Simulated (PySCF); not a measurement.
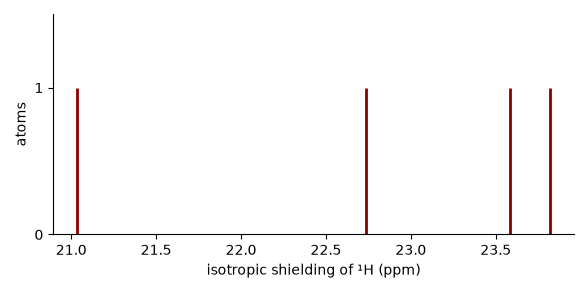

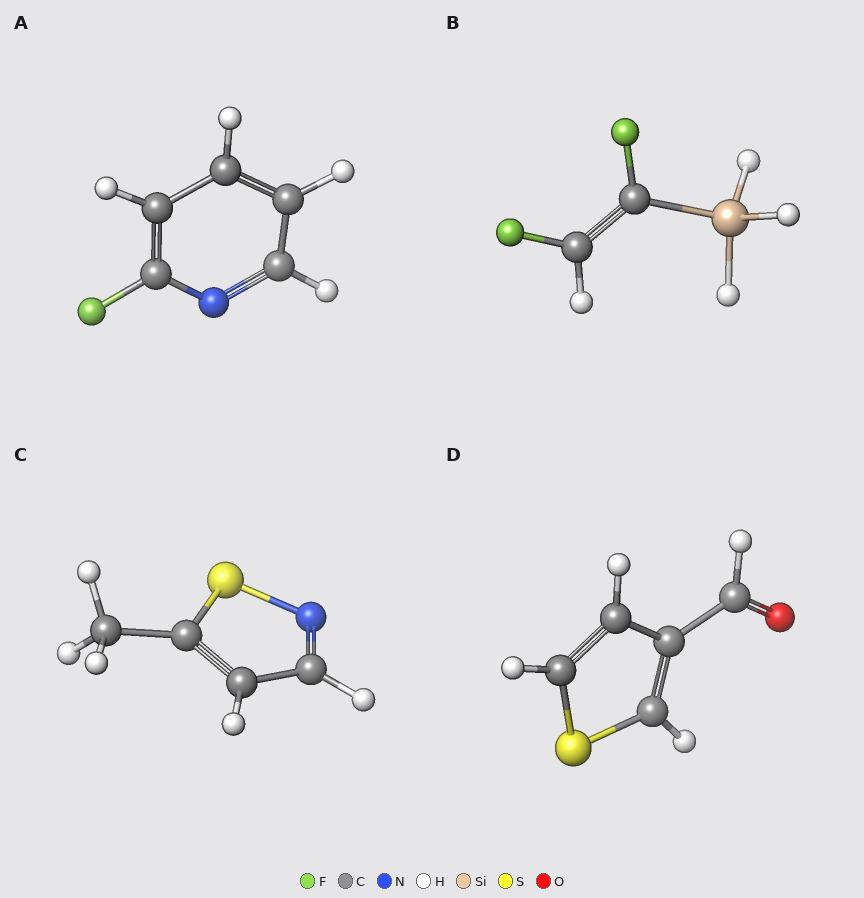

The sticks are computed shieldings of one of the molecules, for one fixed geometry (PBE0-D3(BJ)/def2-SVP) with near-equal lines merged to their mean. Low shielding means a high chemical shift. Method: GIAO PBE0/pcSseg-2 NMR shielding, non-relativistic, gas phase (PySCF 2.14.0).

**Match the spectrum to a structure.**

D, `O=Cc1ccsc1`. Its 4 H atoms give lines at 21.03, 22.74, 23.58, 23.82 ppm.

Timing: 4 timed runs behind this (PBE0/pcSseg-2 NMR shielding; inputs of 9 to 11 atoms) took 20 to 47 s of wall time each, on one thread (processor not recorded).
